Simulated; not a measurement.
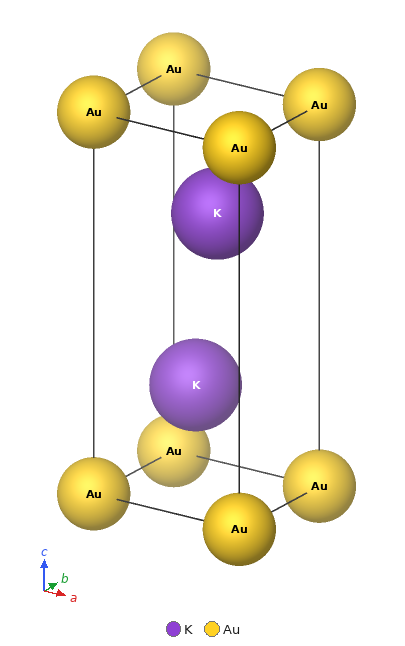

We look at a spheres-only model of the crystal slightly off an axis. The box is the conventional unit cell; atoms on or close to its faces, edges and corners are drawn wherever they repeat. Cell: a = 4.73 Å, b = 4.73 Å, c = 8.06 Å, α = 90.00°, β = 90.00°, γ = 120.00°.

It goes back to a structure type filled with these elements by a generator (whether the compound takes this form wasn't checked). Earlier steps of the study may have refined or changed the cell and positions. It was run through an electronic-structure code as a DFT input.

What can be read from this drawing?

It has the composition K2Au. Space group P-3m1 (No. 164), lattice primitive hexagonal. Cell content 2 K, 1 Au; Z = 1. Each K has three Au in a trigonal pyramidal arrangement at about 3.4 Å. Au bonds to six K in an octahedral arrangement at about 3.4 Å.

Run with DFT PBE, scalar-relativistic, plane waves, PAW and these settings: a cutoff energy of 420 eV, k-point mesh 12×12×6, Gaussian smearing of 0.1 eV, no spin polarisation.

How large a gap does the method give, if there is one?

A metal: bands cross the Fermi level.

Give the Bader charge of each element.

K +0.52 e; Au -1.04 e.

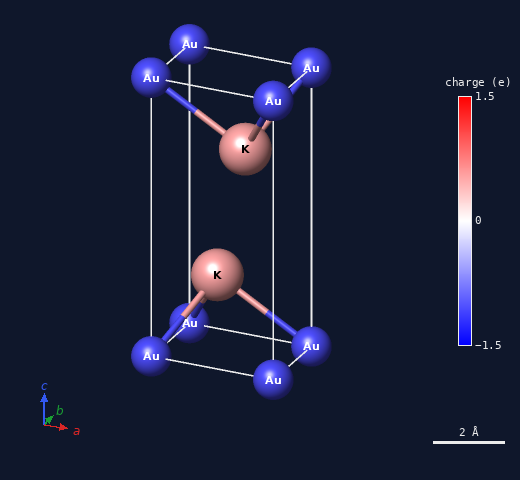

The atoms coloured by those charges. The run's cell of 3 atoms is drawn.

Does the calculation find this structure at rest?

Yes. All forces vanish to within 0.01 eV/Å. The pressure is 0.0 GPa, close to zero.

The PBE single point behind this (3 atoms in its input) needed 62 s of wall time on one thread of Intel Xeon Platinum 8375C (Ice Lake), with a peak memory of 0.77 GiB. Launch command: `dft run input.yaml --threads 1 --pin off --max-ram 2048MiB --backend cpu --events-out ev --progress --plain --runs-dir out`. The host was shared with other jobs. The program was a development build.
